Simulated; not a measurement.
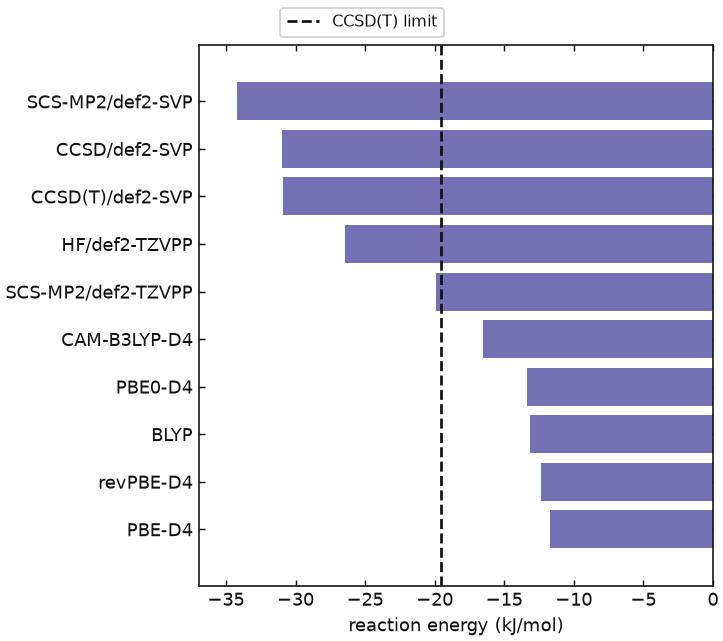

Electronic reaction energy of InNH₂F₂ ([NH2][In]([F])[F]) + SiH₄O (O[SiH3]) → InSiH₃OF₂ ([F][In]([F])[O][SiH3]) + NH₃ (N) (SMILES in brackets) at several levels (functionals in def2-TZVPP unless a basis is named), isolated molecules at PBE0-D4 triple-zeta geometries, minima by their frequencies, no zero-point or thermal terms. The line is frozen-core CCSD(T) at the basis limit (MP2 extrapolated from triple and quadruple zeta, plus CCSD(T) less MP2 in a smaller set). No dispersion term is added to BLYP. The distance of SCS-MP2/def2-SVP, CCSD/def2-SVP, CCSD(T)/def2-SVP and SCS-MP2/def2-TZVPP to the limit includes basis error. Core potentials past Kr.

### What do zero-point energy and temperature add?

Zero-point change −0.5 kJ/mol; at 298.15 K and 1 bar the CCSD(T) limit plus thermal terms gives an enthalpy of reaction of −16.9 and a free energy of −17.6 kJ/mol (harmonic PBE0-D4 modes, ideal gas).

### Which level comes closest to the line (CCSD(T) limit), and which misses most?

Closest SCS-MP2/def2-TZVPP (−19.9 kJ/mol), against −19.5 kJ/mol; farthest SCS-MP2/def2-SVP (−34.2 kJ/mol).

Known limits of this run: outer-core shells are correlated without core-valence functions, which makes the correlated values less sure; spin-orbit coupling is left out, and with In it can shift these values; one conformer of each flexible molecule.
